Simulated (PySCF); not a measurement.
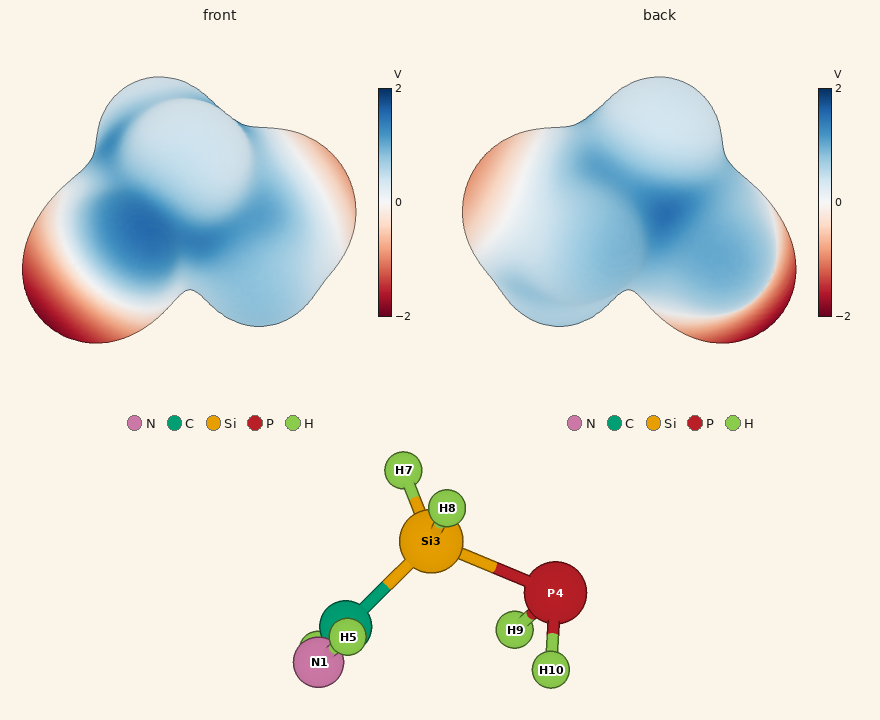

Figure. CH6NPSi (SMILES [H]/N=C\[SiH2]P). The molecular electrostatic potential painted on the density surface at 0.002 e/bohr³, seen from the front and from behind; the colour scale runs from red (negative) to blue (positive). The bare structure is drawn below in the same view.

Geometry: PBE0-D3(BJ)/def2-SVP.

All numbers below come from PBE0/pcSseg-1, SCF density, gas phase, non-relativistic in PySCF 2.14.0.

```xyz
10

N    -2.0828   -1.1581   -0.0270
C    -1.1293   -0.5810   -0.6415
Si   -0.1254    0.9114   -0.0297
P     1.9669    0.3290    0.6186
H    -2.2849   -0.6816    0.8620
H    -0.8375   -1.0213   -1.6159
H     0.0124    1.9347   -1.1103
H    -0.8462    1.4946    1.1443
H     2.2362   -0.3563   -0.6070
H     1.5232   -0.8532    1.2887
```

**Describe the electrostatic potential map.**

The most negative region (about −1.8 V, or −42 kcal/mol for a unit charge) lies over N1, the most positive (about +1.5 V, or +35 kcal/mol for a unit charge) over Si3 and H5. N1 is a likely acceptor of a hydrogen bond.

**What dipole moment does the calculation give?**

Its dipole moment is 0.93 D.

Time and hardware: the PBE0/pcSseg-1 NMR shielding run behind this (10 atoms in its input) took 19 s (wall time) on one thread of Arm Neoverse N1, with a peak memory of 0.52 GiB. The host was shared with other jobs.
